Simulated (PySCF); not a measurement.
# C₄H₉Al: what the fields show

```xyz
14

C    -1.7877   -1.1972   -0.4006
C    -0.9621   -0.2293    0.0015
C    -1.4757    1.0234    0.6563
Al    0.9359   -0.6915   -0.3957
C     2.5526    0.4294   -0.0933
H    -1.3811   -2.0901   -0.8678
H    -2.8651   -1.1655   -0.2933
H    -2.5650    1.0387    0.7050
H    -1.1342    1.9004    0.1056
H    -1.0771    1.1028    1.6682
H     1.0684   -2.1094   -1.0111
H     2.6599    0.7582    0.9480
H     2.5590    1.3444   -0.6986
H     3.4714   -0.1150   -0.3464
```

Geometry: GFN2-xTB.

Method: CAM-B3LYP/def2-SVPD, SCF density, gas phase (PySCF 2.14.0).

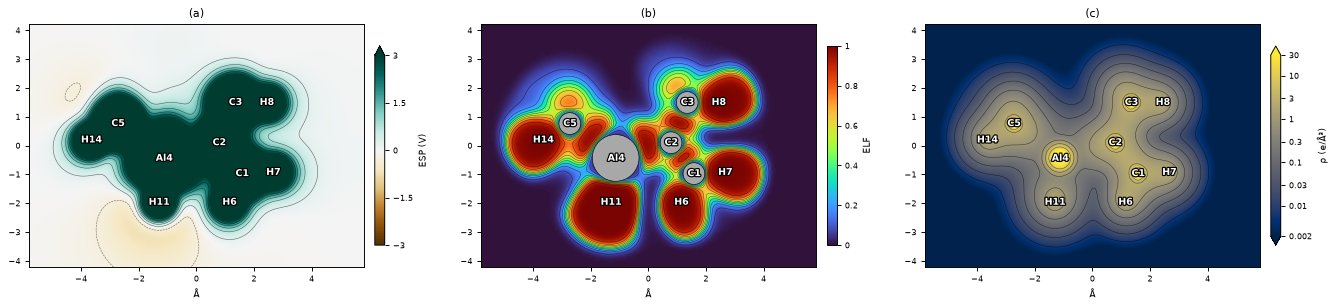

Figure 1. (a) electrostatic potential; (b) electron localisation function; (c) total electron density on the plane of atoms C3, C2 and Al4. Grey discs cover the atomic cores in the ELF map.

Read the bonding off the picture.

Answer. Atoms in the plane: C, Al and H. C–C (1.33 Å): the density is about 2.3 e/Å³ at the midpoint; the ELF peaks at about 0.95 between the atoms (a multiple bond). C–Al (1.99 Å): the density is about 0.69 e/Å³ at the midpoint; the ELF peaks at about 0.95 between the atoms (a shared but strongly polarised pair). C–H (1.08 Å): ρ at the midpoint is about 2 e/Å³; the ELF climbs to about 1 towards the hydrogen, as it does in any bond to H; an ordinary covalent bond to hydrogen. C–C (1.50 Å): ρ is about 1.7 e/Å³ halfway; the ELF peaks at about 0.95 between the atoms (a covalent bond). Al–H (1.55 Å): ρ is about 0.56 e/Å³ halfway; the ELF climbs to about 1 towards the hydrogen. In this plane, outside the dense part of the molecule, the potential is most negative (−0.7 V) near H11.

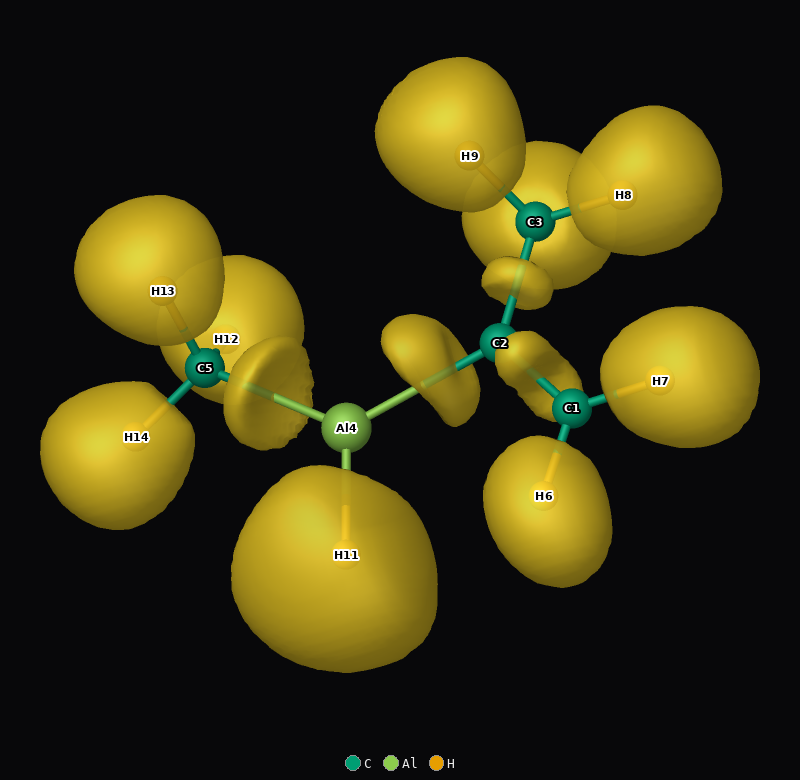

Figure 2. Isosurface of the electron localisation function at 0.85 (yellow), seen at a tilt. Core shells and regions of very low density are left out.

Where are the electrons localised?

Answer. The surface consists of two regions between bonded Al–C atoms (shared pairs), two regions between bonded C–C atoms (shared pairs) and nine regions around hydrogen nuclei.

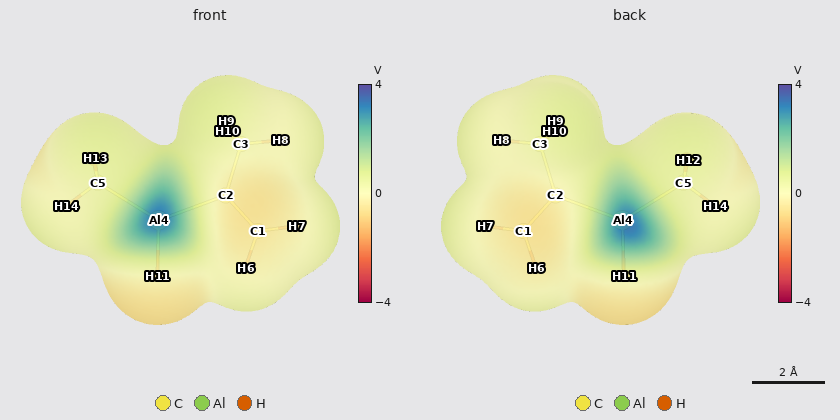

Figure 3. The molecular electrostatic potential painted on the density surface at 0.002 e/bohr³, seen from the front and from behind; the colour scale runs from red (negative) to blue (positive).

Describe the electrostatic potential map.

Answer. The most negative region (about −0.7 V) lies over H11, the most positive (about +3.2 V) over Al4.

What dipole moment does the calculation give?

Answer. Its dipole moment is 0.85 D.

Cost: the TDDFT CAM-B3LYP/def2-SVPD run behind this (14 atoms in its input) took 25 s (wall time) on one thread of Arm Neoverse V1, with a peak memory of 0.76 GiB. The host was shared, so the time is rough.
